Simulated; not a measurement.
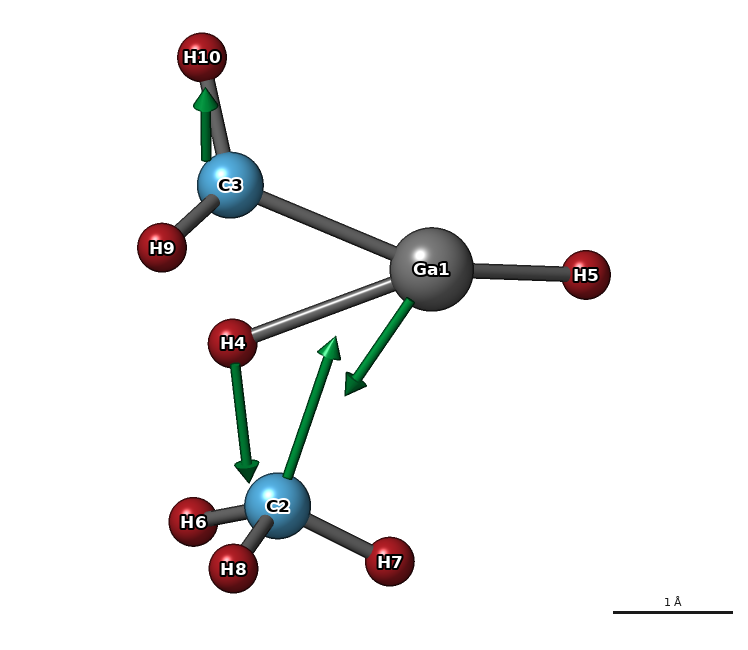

Arrows show the forces on the atoms, 2 Å of arrow for 1 eV/Å; forces under a tenth of the largest aren't drawn. Level of theory: PBE0-D4/def2-SVP.

On which atom is the force largest, and how large is it?

On C2: 0.65 eV/Å.

List the force components in the frame of the picture (x right, y up, z towards the viewer), in eV/Å.

```tsv
atom	Fx	Fy	Fz
Ga1	−0.28	−0.41	−0.10
C2	0.21	0.60	0.14
C3	0.00	0.31	0.17
H4	0.06	−0.50	−0.19
H5	0.00	0.00	0.00
H6	0.00	0.00	0.00
H7	0.00	0.01	−0.01
H8	0.00	0.00	0.00
H9	0.01	0.00	−0.01
H10	0.00	0.00	0.00
```

The PBE0-D4/def2-SVP run behind this (10 atoms in its input) took 46 s on 4 threads of Arm Neoverse V2. The host was shared with other jobs. The program was a development build.
